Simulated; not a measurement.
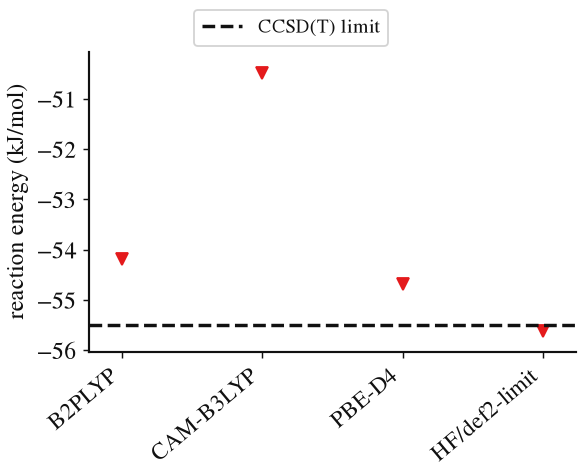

Electronic reaction energy of CH₈AlNOSi ([NH2][Al]([OH])[CH2][SiH3]) + AlH₃Se ([AlH2][SeH]) → AlSiH₅Se ([AlH2][Se][SiH3]) + CH₆AlNO ([CH3][Al]([NH2])[OH]) (SMILES in brackets) at several levels (functionals in def2-TZVPP unless a basis is named), isolated molecules at PBE0-D4 triple-zeta geometries, minima by their frequencies, no zero-point or thermal terms. The line is frozen-core CCSD(T) at the basis limit (MP2 extrapolated from triple and quadruple zeta, plus CCSD(T) less MP2 in a smaller set). B2PLYP holds a correlation term that converges slowly with the basis, so part of the distance to the limit is basis error. No dispersion term is added to B2PLYP and CAM-B3LYP. The limit lies 4.6 kJ/mol from CCSD(T)/def2-TZVPP, so the line itself is uncertain by a part of that.

> Which level comes closest to the line (CCSD(T) limit), and which misses most?

Closest HF/def2-limit (−55.6 kJ/mol), against −55.5 kJ/mol; farthest CAM-B3LYP (−50.5 kJ/mol).

> What range do the values span, the line included?

From −55.6 kJ/mol (HF/def2-limit) to −50.5 kJ/mol (CAM-B3LYP).

Known limits of this run: no scalar relativity up to krypton; outer-core shells are correlated without core-valence functions, which makes the correlated values less sure; one conformer of each flexible molecule.
